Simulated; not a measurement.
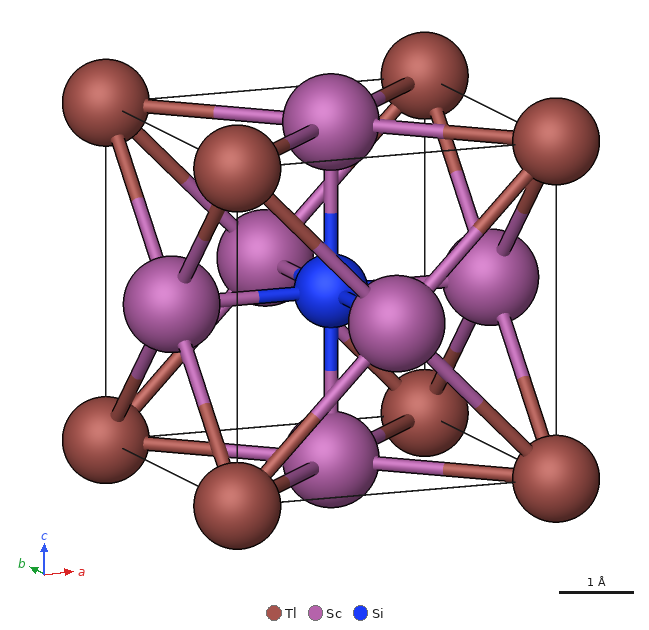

Drawn in the ball-and-stick manner and seen slightly off an axis. The conventional unit cell is outlined; an atom on or near a face, edge or corner is repeated at each equivalent position. Cell: a = 4.66 Å, b = 4.66 Å, c = 4.66 Å, α = 90.00°, β = 90.00°, γ = 90.00°.

Where the cell comes from: a generated cell, made by putting these elements into a known structure type (the compound may or may not exist in this form). No relaxation was applied. The program was used for an electronic-structure calculation on it.

**State composition, symmetry and coordination.**

The stoichiometry is Sc$_{3}$TlSi. Space group Pm-3m (No. 221), lattice primitive cubic. This arrangement goes by the name cubic antiperovskite. It has 5 atoms to the cell (3 Sc, 1 Tl, 1 Si). The Tl atoms are each bonded to twelve Sc in a cuboctahedral arrangement at about 3.3 Å. Around each Sc lie four Tl and two Si in a distorted octahedral arrangement (about 3.3 Å to Tl, 2.3 Å to Si). Around each Si lie six Sc in an octahedral arrangement at about 2.3 Å. The bonds build a three-dimensional framework.

Computational set-up: unnamed code, DFT, PAW plane waves, PBE0, plane waves up to 420 eV, k-points on a 2×2×2 grid, cold smearing of 0.12 eV, no spin polarisation.

**Is the electronic structure metallic or gapped?**

A semiconductor at this level, with a gap of 0.99 eV on the k-mesh.

**List the Bader charges.**

Sc +1.44 e; Tl -1.80 e; Si -2.50 e.

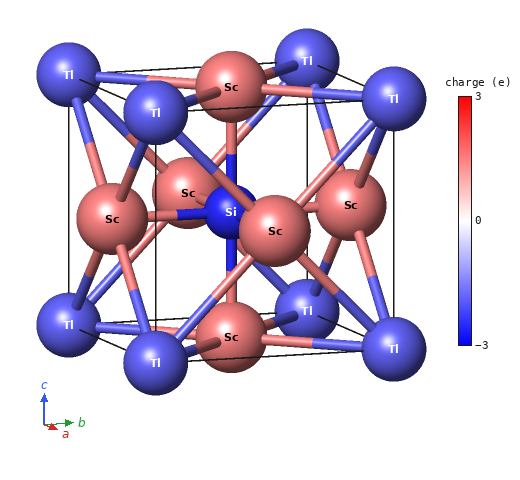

The atoms coloured by those charges. The run's cell of 5 atoms is drawn.

**Is the structure relaxed at this level of theory?**

No. All forces vanish to within 0.01 eV/Å. The pressure is 19.3 GPa, so the cell would expand.

Timing: the run behind this (5 atoms in its input) needed 30 s on 2 threads of Intel Xeon Platinum 8375C (Ice Lake), with a peak memory of 0.71 GiB. Command: `dft run input.yaml --threads 2 --pin off --max-ram 5120MiB --backend cpu --events-out ev --progress --plain --runs-dir out`. The host was shared with other jobs. The program was a development build.
